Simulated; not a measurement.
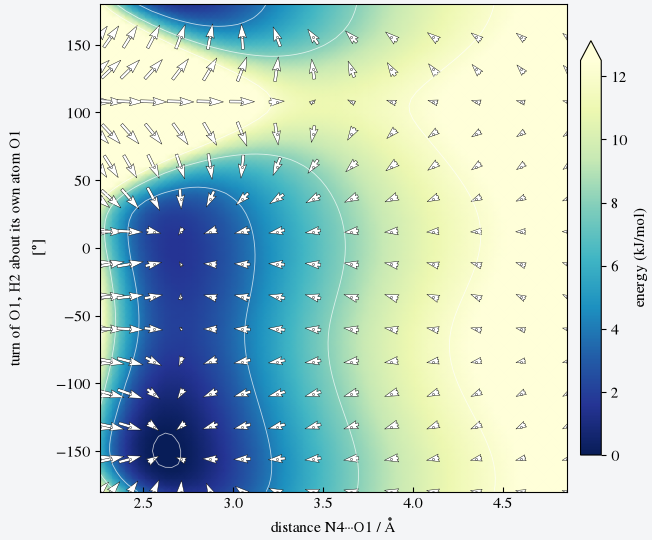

Energy landscape of the pair HO···N₂, charge −1. The turn is about an axis along (0.94, 0.34, −0.02) in the frame of the relaxed pair, normal to the line between the partners. The first coordinate is: distance N4···O1; the second: turn of O1, H2 about its own atom O1. The grid has 15 × 15 points. Points are written as (first, second). Energies are in kJ/mol, from the lowest grid point. Level of theory: RKS PBE0-D4/def2-TZVPD.

The picture shows a smooth colour map with a few white contour lines, dots at the grid points, arrows along the force (downhill), their lengths compressed, one colour for all values above the top of the scale. Between grid points the surface is interpolated. 

### What does the map say about the system?

The lowest grid point is at (2.707 Å, −156°). A higher local minimum lies near (2.707 Å, −12°) (1.6 kJ/mol above the lowest at that grid point). The highest grid point, (2.256 Å, 108°), lies 113.9 kJ/mol above the lowest. On the interpolated surface the easiest way out of the lowest well to the well at about (2.70 Å, 0°) passes a barrier of about 2.2 kJ/mol, counted from the interpolated bottom of the well. Round the minimum the two coordinates are weakly coupled (coupling 0.09 in units of the two stiffnesses).

The input of one point:

```yaml
crystal:
  periodic: [false, false, false]
  atoms:
    - { symbol: O, position_ang: [0.115662, -0.408822, -1.397338] }
    - { symbol: H, position_ang: [0.445796, -1.313594, -1.435452] }
    - { symbol: "N", position_ang: [-0.121026, 0.450317, 1.802443] }
    - { symbol: "N", position_ang: [0.203669, -0.469877, 1.307542] }
total_charge: -1
basis:
  gaussian: { orbitals: def2-TZVPD }
hamiltonian:
  xc: pbe0
  dispersion: d4
output:
  forces: true
```

Each point was launched as `dft run input.yaml --threads 1 --pin off --max-ram 2560MiB --backend cpu --events-out ev --progress --plain --runs-dir out`. Time for the 225 points that were run: 7 min on 1 thread of Arm Neoverse V2, on a shared host.
